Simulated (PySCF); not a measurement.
# [S4]2− ([S4]2-) at B2PLYP/STO-3G

Aim: the vertical singlet–triplet gap of [S4]2− ([S4]2-) at B2PLYP/STO-3G, from 2 runs. Input form: a Python script.

The results are computed with PySCF 2.14.0.

11 further runs of the same task are left out: 2 that didn't finish, 9 set aside as unsound or not needed.

### Step 1. The molecule

The species is [S4]2− (4 atoms), meant as a singlet with charge -2. The shape is that of a GFN2-xTB optimisation.

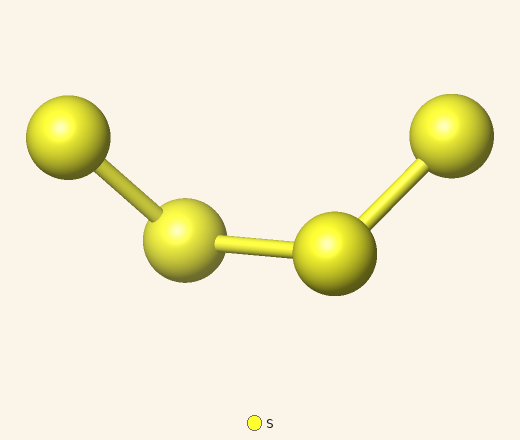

Viewed from a chosen angle; sulfur yellow.

### Step 2. A single-point energy at B2PLYP/STO-3G

Contents of run.py:

```python
from pyscf import gto, dft, mp

mol = gto.M(
    atom='''
S       -1.447470       0.791440       1.641580
S        0.409070       0.724090       0.917360
S        0.447450       0.225710      -1.132780
S        0.590950      -1.741240      -1.426160
''',
    verbose=3,
    max_memory=1860,
    charge=-2,
    basis='sto-3g',
)

mf = dft.RKS(mol, xc='0.53*HF + 0.47*B88, 0.73*LYP')
mf.grids.level = 5
mf.conv_tol = 1e-10
mf.kernel()
if not mf.converged:
    mf = mf.newton().run(mf.mo_coeff, mf.mo_occ)

pt = mp.MP2(mf, frozen=20).run()
etot = mf.e_tot + 0.27 * pt.e_corr
print('PT2 part  %.8f' % (0.27 * pt.e_corr))
print(f'total energy: {etot:.8f} hartree')
```

Launch:

```bash
$ OMP_NUM_THREADS=1 python run.py
```

What it wrote:

```text
converged SCF energy = -1573.94529817201
E(RMP2) = -1574.02388572201  E_corr = -0.0785875500045909
E(SCS-RMP2) = -1574.03077992342  E_corr = -0.0854817514119866
PT2 part  -0.02121864
total energy: -1573.96651681 hartree
```

Wall time 4.2 s (1 thread of Intel Xeon Platinum 8375C at 2.90GHz (Ice Lake), shared host); peak memory 0.27 GiB.

### Step 3. The triplet, same level

Contents of job.py:

```python
from pyscf import gto, dft, mp

mol = gto.M(
    atom='''
S   -1.447470   0.791440   1.641580
S    0.409070   0.724090   0.917360
S    0.447450   0.225710  -1.132780
S    0.590950  -1.741240  -1.426160
''',
    charge=-2,
    spin=2,
    max_memory=1860,
    verbose=3,
    basis='sto-3g',
)

myscf = dft.UKS(mol, xc='0.53*HF + 0.47*B88, 0.73*LYP')
myscf.conv_tol = 1e-10
myscf.grids.level = 5
myscf.kernel()
if not myscf.converged:
    myscf = myscf.newton().run(myscf.mo_coeff, myscf.mo_occ)

pt = mp.MP2(myscf, frozen=20).run()
e_final = myscf.e_tot + 0.27 * pt.e_corr
print('PT2 part  %.8f' % (0.27 * pt.e_corr))
print('E = %.10f Eh' % e_final)
```

Launch:

```bash
$ OMP_NUM_THREADS=1 python job.py
```

What it wrote:

```text
WARN: HOMO -0.0235212191041852 >= LUMO -0.221288262678175

WARN: HOMO 0.535731399095382 >= LUMO 0.5354630219294

converged SCF energy = -1573.80265947637  <S^2> = 2.0069238  2S+1 = 3.0046123
E(UMP2) = -1573.8938705564  E_corr = -0.0912110800300082
E(SCS-UMP2) = -1573.88840610429  E_corr = -0.0857466279217576
PT2 part  -0.02462699
E = -1573.8272864680 Eh
```

It took 10 s on 1 thread of Intel Xeon Platinum 8375C at 2.90GHz (Ice Lake), shared host; peak memory 0.28 GiB.

### Step 4. Summary of results

Level: B2PLYP/STO-3G, 20 core orbitals frozen.

```
                                                         quantity           value
                                            singlet: total energy  -1573.96652 Eh
                       singlet: HOMO energy (SCF part's orbitals)        10.55 eV
                       singlet: LUMO energy (SCF part's orbitals)        18.45 eV
   singlet: HOMO–LUMO gap (to an unbound level, set by the basis)         7.90 eV
                                            triplet: total energy  -1573.82729 Eh
triplet: HOMO energy (SCF part's orbitals) (highest over α and β)        14.28 eV
 triplet: LUMO energy (SCF part's orbitals) (lowest over α and β)        14.56 eV
                                                    triplet: ⟨S²⟩           2.007
                 vertical energy of the triplet above the singlet        3.789 eV
```

At this shape the triplet lies 3.79 eV (87 kcal/mol) above the singlet. For an anion a state so high probably lies above electron detachment. In a minimal basis such a difference can be off by several eV, whatever the method. Mulliken charges (singlet) run from -0.70 on S1 to -0.30 on S2; they depend strongly on the basis. The HOMO (singlet) lies at positive energy, 10.55 eV; only total energies tell whether the electron is bound. Mulliken charges (triplet) run from -0.65 on S4 to -0.35 on S2. The HOMO (triplet) lies at positive energy, 14.28 eV; only total energies tell whether the electron is bound.
